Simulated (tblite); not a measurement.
Geometry relaxation of C$_{3}$H$_{11}$FSi$_{2}$

The run: geometry relaxation of C$_{3}$H$_{11}$FSi$_{2}$, SMILES C[Si@H](F)CC[SiH3]. Method and program: GFN2-xTB geometry optimisation, gas phase (tblite 0.8.0).

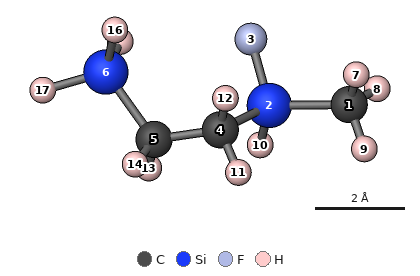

**Figure 1.** The input geometry (ball-and-stick view, seen at a tilt; atoms are numbered from 1 in the order of the input). Bond lengths as drawn: C–C 1.53 Å, C–H 1.09 to 1.11 Å, C–Si 1.86 to 1.88 Å, F–Si 1.60 Å and H–Si 1.47 to 1.50 Å.

## Input file
```
{"job": {"xc": "GFN2-xTB", "basis": "xTB", "kind": "relax"}, "charge": 0, "multiplicity": 1}
C      2.878600     0.384200     0.295200
Si     1.176000     0.552100    -0.446400
F      0.569900     1.946600     0.037100
C      0.027700    -0.806200     0.155800
C     -1.366800    -0.904400    -0.470100
Si    -2.648500     0.378800     0.015700
H      2.831900     0.424300     1.385400
H      3.529700     1.202500    -0.035700
H      3.342300    -0.562700     0.008900
H      1.246600     0.521600    -1.914800
H      0.541300    -1.763800    -0.034700
H     -0.067500    -0.738600     1.256300
H     -1.281800    -0.901400    -1.560800
H     -1.785700    -1.878400    -0.208400
H     -2.301000     1.715100    -0.542900
H     -2.730200     0.459700     1.511000
H     -3.969600    -0.017300    -0.510500
```

The first line tells a small driver script what to run in tblite; the rest is the geometry in Å.

Machine: 1 CPU thread, shared host.

Launch command:
```bash
OMP_NUM_THREADS=1 python <driver script> task.json out
```

## Log
```
step      E/eV     max force
  0    -551.53585    1.108
  1    -551.58109    0.484
  2    -551.59309    0.240
  3    -551.59806    0.218
  4    -551.60425    0.262
  5    -551.60906    0.220
  6    -551.61392    0.193
  7    -551.61762    0.143
  8    -551.62031    0.114
  9    -551.62202    0.086
 10    -551.62332    0.094
 11    -551.62426    0.071
 12    -551.62484    0.058
 13    -551.62519    0.041
 14    -551.62551    0.050
 15    -551.62592    0.059
 16    -551.62647    0.073
 17    -551.62710    0.078
 18    -551.62774    0.062
 19    -551.62833    0.070
 20    -551.62888    0.067
 21    -551.62937    0.051
 22    -551.62980    0.053
 23    -551.63016    0.044
 24    -551.63047    0.040
 25    -551.63071    0.033
 26    -551.63071    0.033
 27    -551.63080    0.024
 28    -551.63093    0.022
 29    -551.63098    0.022
 30    -551.63112    0.023
 31    -551.63120    0.023
 32    -551.63127    0.020
 33    -551.63134    0.021
 34    -551.63141    0.021
 35    -551.63149    0.020
 36    -551.63156    0.022
 37    -551.63162    0.023
 38    -551.63170    0.031
 39    -551.63177    0.027
 40    -551.63184    0.016
 41    -551.63190    0.018
 42    -551.63196    0.021
 43    -551.63204    0.030
 44    -551.63213    0.028
 45    -551.63224    0.029
 46    -551.63234    0.028
 47    -551.63243    0.024
 48    -551.63252    0.028
 49    -551.63261    0.028
 50    -551.63273    0.035
 51    -551.63285    0.029
 52    -551.63294    0.022
 53    -551.63300    0.017
 54    -551.63305    0.016
 55    -551.63309    0.016
 56    -551.63312    0.013
 57    -551.63315    0.011
 58    -551.63317    0.011
 59    -551.63319    0.014
 60    -551.63323    0.017
 61    -551.63326    0.016
 62    -551.63328    0.011
 63    -551.63329    0.008
 64    -551.63330    0.007
 65    -551.63331    0.009
 66    -551.63332    0.010
 67    -551.63333    0.011
 68    -551.63335    0.014
 69    -551.63338    0.018
 70    -551.63342    0.017
 71    -551.63346    0.016
 72    -551.63350    0.019
 73    -551.63356    0.025
 74    -551.63366    0.035
 75    -551.63379    0.035
 76    -551.63393    0.022
 77    -551.63404    0.024
 78    -551.63414    0.027
 79    -551.63428    0.041
 80    -551.63445    0.038
 81    -551.63460    0.027
 82    -551.63471    0.030
 83    -551.63482    0.027
 84    -551.63492    0.031
 85    -551.63500    0.020
 86    -551.63504    0.013
 87    -551.63505    0.013
 88    -551.63507    0.015
 89    -551.63509    0.012
 90    -551.63513    0.010
 91    -551.63515    0.011
 92    -551.63519    0.019
 93    -551.63524    0.021
 94    -551.63529    0.016
 95    -551.63533    0.010
 96    -551.63534    0.008
 97    -551.63536    0.009
 98    -551.63537    0.009
 99    -551.63538    0.010
100    -551.63540    0.012
101    -551.63542    0.011
102    -551.63544    0.010
103    -551.63545    0.009
104    -551.63546    0.007
105    -551.63548    0.009
106    -551.63549    0.013
107    -551.63552    0.013
108    -551.63553    0.008
109    -551.63554    0.006
110    -551.63555    0.007
111    -551.63555    0.010
112    -551.63556    0.009
113    -551.63557    0.007
114    -551.63558    0.006
115    -551.63558    0.006
116    -551.63558    0.007
117    -551.63559    0.004
118    -551.63559    0.004
119    -551.63559    0.004
```

## Trajectory as extended XYZ (Å, eV, eV/Å), 12 frames, from step=0 to step=119
```
17
Properties=species:S:1:pos:R:3:forces:R:3 step=0 energy=-551.53585
C     2.8786    0.3842    0.2952    0.6470   0.0670   0.2510
Si    1.1760    0.5521   -0.4464   -0.2000  -0.4170  -0.7640
F     0.5699    1.9466    0.0371   -0.2080   0.6380   0.0740
C     0.0277   -0.8062    0.1558   -0.0960  -0.5690   0.4870
C    -1.3668   -0.9044   -0.4701    0.1690  -0.2780  -0.2160
Si   -2.6485    0.3788    0.0157   -0.2600   0.9420   0.5220
H     2.8319    0.4243    1.3854    0.1020  -0.0370  -0.1490
H     3.5297    1.2025   -0.0357   -0.1340  -0.3090   0.1180
H     3.3423   -0.5627    0.0089   -0.0180   0.2610   0.1060
H     1.2466    0.5216   -1.9148   -0.0630   0.2090   0.1260
H     0.5413   -1.7638   -0.0347   -0.1170   0.1790   0.1010
H    -0.0675   -0.7386    1.2563   -0.0580  -0.0400  -0.3790
H    -1.2818   -0.9014   -1.5608    0.1150  -0.0480   0.0310
H    -1.7857   -1.8784   -0.2084    0.0170  -0.1300  -0.0090
H    -2.3010    1.7151   -0.5429   -0.0980  -0.4160   0.1840
H    -2.7302    0.4597    1.5110    0.0230  -0.0410  -0.5350
H    -3.9696   -0.0173   -0.5105    0.1790  -0.0090   0.0510
17
Properties=species:S:1:pos:R:3:forces:R:3 step=10 energy=-551.62332
C     2.8866    0.3855    0.3034   -0.0210  -0.0070  -0.0120
Si    1.1609    0.5352   -0.4692   -0.0120  -0.0100   0.0500
F     0.5678    1.9771   -0.0215    0.0000  -0.0370  -0.0110
C     0.0163   -0.8413    0.1703   -0.0250  -0.0080  -0.0190
C    -1.3705   -0.9316   -0.4754   -0.0650   0.0670  -0.0140
Si   -2.6279    0.4088    0.0319   -0.0400   0.0040  -0.0020
H     2.8495    0.4224    1.3885   -0.0350   0.0080   0.0090
H     3.5348    1.1915   -0.0255   -0.0200   0.0350  -0.0150
H     3.3660   -0.5474    0.0261   -0.0010  -0.0280  -0.0100
H     1.2084    0.6120   -1.9268   -0.0260   0.0160   0.0090
H     0.5251   -1.7937    0.0016    0.0520  -0.0410   0.0220
H    -0.1043   -0.7543    1.2524    0.0110   0.0260   0.0220
H    -1.2604   -0.9202   -1.5614    0.0050  -0.0280  -0.0200
H    -1.8091   -1.9038   -0.2258    0.0420   0.0280  -0.0070
H    -2.2909    1.7179   -0.5255    0.0360  -0.0490   0.0320
H    -2.7253    0.4684    1.4956    0.0470   0.0020  -0.0450
H    -3.9340   -0.0146   -0.4974    0.0520   0.0220   0.0100
17
Properties=species:S:1:pos:R:3:forces:R:3 step=21 energy=-551.62937
C     2.8692    0.3839    0.3001    0.0080   0.0190  -0.0090
Si    1.1463    0.5294   -0.4717   -0.0290  -0.0290   0.0100
F     0.5499    1.9649   -0.0092    0.0050  -0.0160   0.0040
C     0.0138   -0.8509    0.1735   -0.0460  -0.0120  -0.0020
C    -1.3668   -0.9402   -0.4872   -0.0120   0.0020   0.0060
Si   -2.6081    0.4113    0.0254    0.0300  -0.0270  -0.0180
H     2.8229    0.4249    1.3852   -0.0040   0.0090  -0.0080
H     3.5008    1.2014   -0.0322    0.0310   0.0200   0.0170
H     3.3640   -0.5428    0.0279   -0.0250  -0.0010  -0.0130
H     1.1699    0.6302   -1.9283   -0.0020  -0.0030   0.0110
H     0.5262   -1.8080    0.0342    0.0080   0.0250  -0.0040
H    -0.1190   -0.7376    1.2529    0.0030  -0.0040  -0.0090
H    -1.2488   -0.9334   -1.5737   -0.0040  -0.0330   0.0390
H    -1.8081   -1.9094   -0.2323    0.0160   0.0160  -0.0350
H    -2.2300    1.7147   -0.5098    0.0000   0.0050  -0.0220
H    -2.6701    0.4665    1.4880   -0.0110  -0.0090   0.0200
H    -3.9189    0.0074   -0.5015    0.0280   0.0380   0.0130
17
Properties=species:S:1:pos:R:3:forces:R:3 step=32 energy=-551.63127
C     2.8645    0.3910    0.2967    0.0070   0.0030   0.0010
Si    1.1381    0.5275   -0.4686    0.0070   0.0030  -0.0010
F     0.5417    1.9605    0.0000   -0.0050  -0.0040   0.0050
C     0.0107   -0.8569    0.1756    0.0050   0.0070   0.0010
C    -1.3664   -0.9479   -0.4900   -0.0040  -0.0020   0.0140
Si   -2.5952    0.4125    0.0242    0.0000   0.0130   0.0030
H     2.8158    0.4290    1.3816    0.0080  -0.0040   0.0040
H     3.5010    1.2077   -0.0292   -0.0080   0.0160  -0.0050
H     3.3560   -0.5361    0.0206   -0.0040  -0.0060   0.0010
H     1.1574    0.6290   -1.9246   -0.0040  -0.0010  -0.0030
H     0.5300   -1.8106    0.0410   -0.0060   0.0060  -0.0120
H    -0.1246   -0.7405    1.2541   -0.0050  -0.0100   0.0000
H    -1.2458   -0.9460   -1.5754    0.0020  -0.0080   0.0130
H    -1.8097   -1.9150   -0.2366   -0.0060  -0.0140  -0.0050
H    -2.2091    1.7123   -0.5167    0.0070  -0.0070   0.0000
H    -2.6589    0.4619    1.4890    0.0010  -0.0010  -0.0200
H    -3.9125    0.0337   -0.5005    0.0050   0.0090   0.0010
17
Properties=species:S:1:pos:R:3:forces:R:3 step=43 energy=-551.63204
C     2.8644    0.3969    0.2970    0.0000   0.0010  -0.0040
Si    1.1322    0.5277   -0.4601    0.0270   0.0120  -0.0020
F     0.5326    1.9590    0.0093    0.0010  -0.0060   0.0070
C     0.0084   -0.8627    0.1776    0.0200   0.0050  -0.0050
C    -1.3701   -0.9541   -0.4848    0.0070  -0.0020   0.0030
Si   -2.5917    0.4170    0.0187    0.0010  -0.0040  -0.0020
H     2.8280    0.4299    1.3829   -0.0110  -0.0020  -0.0130
H     3.4940    1.2185   -0.0318   -0.0150   0.0000  -0.0010
H     3.3575   -0.5274    0.0126   -0.0050   0.0070   0.0010
H     1.1502    0.6278   -1.9172   -0.0040   0.0040   0.0110
H     0.5315   -1.8115    0.0262   -0.0060  -0.0140   0.0090
H    -0.1220   -0.7607    1.2581   -0.0070  -0.0070  -0.0040
H    -1.2469   -0.9591   -1.5697   -0.0090  -0.0040   0.0010
H    -1.8133   -1.9204   -0.2272   -0.0150   0.0020   0.0010
H    -2.1875    1.7088   -0.5268    0.0040   0.0010   0.0020
H    -2.6601    0.4658    1.4821    0.0020   0.0090   0.0030
H    -3.9140    0.0566   -0.5060    0.0110  -0.0030  -0.0070
17
Properties=species:S:1:pos:R:3:forces:R:3 step=54 energy=-551.63305
C     2.8606    0.4070    0.2920    0.0020  -0.0060   0.0030
Si    1.1230    0.5230   -0.4504    0.0050  -0.0010   0.0000
F     0.5234    1.9466    0.0424   -0.0060  -0.0080   0.0040
C     0.0093   -0.8812    0.1773    0.0020   0.0070  -0.0020
C    -1.3736   -0.9651   -0.4773    0.0090  -0.0040   0.0030
Si   -2.5767    0.4273    0.0115    0.0090  -0.0090  -0.0090
H     2.8307    0.4316    1.3779   -0.0050   0.0030   0.0030
H     3.4729    1.2416   -0.0362    0.0020  -0.0080   0.0040
H     3.3643   -0.5080   -0.0016    0.0080   0.0020  -0.0080
H     1.1321    0.6400   -1.9058   -0.0100   0.0040   0.0000
H     0.5320   -1.8288    0.0139   -0.0090   0.0060   0.0040
H    -0.1187   -0.7915    1.2593    0.0070   0.0010  -0.0050
H    -1.2574   -0.9852   -1.5631    0.0000  -0.0040   0.0070
H    -1.8291   -1.9218   -0.2048    0.0010   0.0010  -0.0020
H    -2.1479    1.7087   -0.5378   -0.0020   0.0110  -0.0070
H    -2.6574    0.4900    1.4732   -0.0020   0.0020   0.0080
H    -3.8946    0.0779   -0.5293   -0.0120   0.0010  -0.0020
17
Properties=species:S:1:pos:R:3:forces:R:3 step=64 energy=-551.63330
C     2.8617    0.4075    0.2899   -0.0010  -0.0010   0.0000
Si    1.1226    0.5213   -0.4498   -0.0060  -0.0010   0.0000
F     0.5167    1.9377    0.0560    0.0040   0.0010   0.0040
C     0.0112   -0.8847    0.1772   -0.0010   0.0020   0.0000
C    -1.3730   -0.9675   -0.4748    0.0040  -0.0010   0.0020
Si   -2.5733    0.4301    0.0069    0.0040  -0.0020   0.0000
H     2.8290    0.4287    1.3759    0.0020  -0.0030   0.0030
H     3.4713    1.2457   -0.0336    0.0010   0.0010   0.0000
H     3.3707   -0.5035   -0.0067   -0.0020  -0.0030  -0.0060
H     1.1190    0.6482   -1.9042    0.0020   0.0030  -0.0010
H     0.5313   -1.8333    0.0128    0.0000   0.0050   0.0030
H    -0.1135   -0.7945    1.2596   -0.0020  -0.0020  -0.0040
H    -1.2576   -0.9945   -1.5605    0.0010   0.0010   0.0030
H    -1.8305   -1.9218   -0.1973   -0.0010   0.0010   0.0020
H    -2.1432    1.7107   -0.5447   -0.0010   0.0000  -0.0060
H    -2.6570    0.4974    1.4687    0.0010   0.0010   0.0000
H    -3.8924    0.0846   -0.5342   -0.0040  -0.0030  -0.0010
17
Properties=species:S:1:pos:R:3:forces:R:3 step=75 energy=-551.63379
C     2.8612    0.4016    0.2820    0.0060   0.0030  -0.0020
Si    1.1165    0.5305   -0.4378   -0.0340  -0.0060   0.0040
F     0.5176    1.9357    0.1061   -0.0030   0.0060  -0.0080
C     0.0129   -0.8842    0.1843   -0.0040   0.0040  -0.0100
C    -1.3717   -0.9726   -0.4667    0.0110  -0.0130   0.0000
Si   -2.5713    0.4333   -0.0094    0.0150   0.0010   0.0100
H     2.8389    0.3946    1.3681    0.0060  -0.0110   0.0110
H     3.4636    1.2502   -0.0253    0.0210   0.0150  -0.0040
H     3.3692   -0.4989   -0.0454    0.0100  -0.0130   0.0010
H     1.1017    0.6838   -1.8899   -0.0070   0.0030   0.0100
H     0.5387   -1.8295    0.0161   -0.0160   0.0140   0.0120
H    -0.1110   -0.7965    1.2675   -0.0010  -0.0050  -0.0250
H    -1.2566   -1.0176   -1.5516    0.0090   0.0040  -0.0010
H    -1.8319   -1.9210   -0.1745    0.0000  -0.0100   0.0040
H    -2.1437    1.7009   -0.5931    0.0040   0.0010   0.0080
H    -2.6492    0.5213    1.4517   -0.0020   0.0160  -0.0080
H    -3.8919    0.0805   -0.5410   -0.0130  -0.0110  -0.0030
17
Properties=species:S:1:pos:R:3:forces:R:3 step=86 energy=-551.63504
C     2.8655    0.3875    0.2632    0.0020   0.0030  -0.0020
Si    1.1008    0.5564   -0.4032   -0.0020  -0.0060   0.0000
F     0.5168    1.9403    0.2080    0.0010  -0.0060   0.0010
C     0.0125   -0.8792    0.1987   -0.0030   0.0030   0.0020
C    -1.3692   -0.9887   -0.4532    0.0010  -0.0010  -0.0030
Si   -2.5677    0.4341   -0.0469    0.0040   0.0010   0.0030
H     2.8729    0.3055    1.3467   -0.0040  -0.0010   0.0030
H     3.4617    1.2553   -0.0013   -0.0010   0.0090  -0.0030
H     3.3663   -0.4883   -0.1361   -0.0020  -0.0060  -0.0050
H     1.0503    0.7719   -1.8462   -0.0060  -0.0060   0.0060
H     0.5509   -1.8170    0.0311   -0.0010   0.0060   0.0080
H    -0.1185   -0.7960    1.2809    0.0060  -0.0020   0.0030
H    -1.2498   -1.0698   -1.5356    0.0050   0.0110  -0.0060
H    -1.8292   -1.9275   -0.1308   -0.0010  -0.0020  -0.0020
H    -2.1437    1.6739   -0.6912    0.0040  -0.0010  -0.0030
H    -2.6342    0.6006    1.4071   -0.0030   0.0000  -0.0020
H    -3.8923    0.0530   -0.5501    0.0000  -0.0010   0.0010
17
Properties=species:S:1:pos:R:3:forces:R:3 step=97 energy=-551.63536
C     2.8658    0.3854    0.2548    0.0020   0.0000  -0.0020
Si    1.0942    0.5598   -0.3908    0.0040  -0.0070   0.0030
F     0.5151    1.9363    0.2410    0.0000   0.0000  -0.0010
C     0.0123   -0.8806    0.2089   -0.0040   0.0010   0.0040
C    -1.3660   -0.9914   -0.4497    0.0010   0.0020  -0.0020
Si   -2.5637    0.4356   -0.0566   -0.0030  -0.0030  -0.0030
H     2.8822    0.2813    1.3364    0.0030   0.0000   0.0010
H     3.4566    1.2607    0.0026   -0.0030   0.0040  -0.0020
H     3.3652   -0.4808   -0.1666    0.0010  -0.0010  -0.0030
H     1.0244    0.7849   -1.8310    0.0000   0.0030  -0.0020
H     0.5543   -1.8166    0.0439   -0.0040   0.0020   0.0020
H    -0.1217   -0.7974    1.2907   -0.0040  -0.0010   0.0050
H    -1.2397   -1.0704   -1.5316    0.0030  -0.0040  -0.0020
H    -1.8286   -1.9301   -0.1306    0.0020   0.0010  -0.0020
H    -2.1345    1.6633   -0.7215   -0.0050   0.0000   0.0030
H    -2.6336    0.6245    1.3940    0.0050  -0.0010   0.0030
H    -3.8892    0.0477   -0.5529    0.0030   0.0040  -0.0030
17
Properties=species:S:1:pos:R:3:forces:R:3 step=108 energy=-551.63553
C     2.8681    0.3840    0.2488    0.0040   0.0010   0.0010
Si    1.0915    0.5585   -0.3819    0.0020  -0.0050   0.0050
F     0.5165    1.9332    0.2574   -0.0020   0.0030   0.0050
C     0.0093   -0.8815    0.2184   -0.0020   0.0010   0.0000
C    -1.3644   -0.9930   -0.4500    0.0020   0.0040   0.0000
Si   -2.5626    0.4357   -0.0636   -0.0020   0.0010  -0.0030
H     2.8936    0.2686    1.3291    0.0030  -0.0010   0.0010
H     3.4516    1.2655    0.0013    0.0020   0.0030  -0.0010
H     3.3689   -0.4748   -0.1861   -0.0010   0.0000  -0.0010
H     1.0124    0.7918   -1.8202    0.0000  -0.0020  -0.0080
H     0.5523   -1.8179    0.0588   -0.0040   0.0030   0.0030
H    -0.1321   -0.7958    1.2991    0.0000   0.0010  -0.0030
H    -1.2296   -1.0723   -1.5308   -0.0040  -0.0040   0.0000
H    -1.8291   -1.9315   -0.1336   -0.0010   0.0030  -0.0020
H    -2.1379    1.6627   -0.7332    0.0030  -0.0040   0.0030
H    -2.6270    0.6309    1.3866   -0.0030  -0.0030  -0.0020
H    -3.8886    0.0480   -0.5590    0.0030  -0.0010   0.0030
17
Properties=species:S:1:pos:R:3:forces:R:3 step=119 energy=-551.63559
C     2.8703    0.3848    0.2473    0.0020  -0.0010   0.0000
Si    1.0918    0.5575   -0.3791    0.0020   0.0020  -0.0010
F     0.5171    1.9319    0.2617    0.0010  -0.0010   0.0000
C     0.0073   -0.8809    0.2208    0.0000   0.0010  -0.0010
C    -1.3644   -0.9924   -0.4516   -0.0010   0.0000   0.0020
Si   -2.5631    0.4358   -0.0654    0.0000  -0.0010   0.0010
H     2.9004    0.2668    1.3272   -0.0020  -0.0010   0.0000
H     3.4515    1.2678   -0.0003    0.0000   0.0000  -0.0010
H     3.3706   -0.4724   -0.1914    0.0010   0.0000  -0.0010
H     1.0112    0.7888   -1.8182    0.0010   0.0010   0.0010
H     0.5497   -1.8181    0.0651    0.0000   0.0000   0.0020
H    -0.1375   -0.7924    1.3007    0.0000  -0.0010  -0.0010
H    -1.2277   -1.0729   -1.5322   -0.0010   0.0010   0.0030
H    -1.8303   -1.9305   -0.1360    0.0000  -0.0010   0.0000
H    -2.1361    1.6631   -0.7325   -0.0010  -0.0020   0.0020
H    -2.6287    0.6276    1.3853   -0.0020   0.0000  -0.0030
H    -3.8889    0.0475   -0.5603    0.0010   0.0010  -0.0020
```

## Results in brief

| quantity | value |
| --- | --- |
| outcome | converged |
| total energy | −551.6356 eV |
| wall time | 0.56 s |
| peak memory | 0.18 GiB |

Hardware: one thread of Arm Neoverse V2. The machine was shared with other jobs.
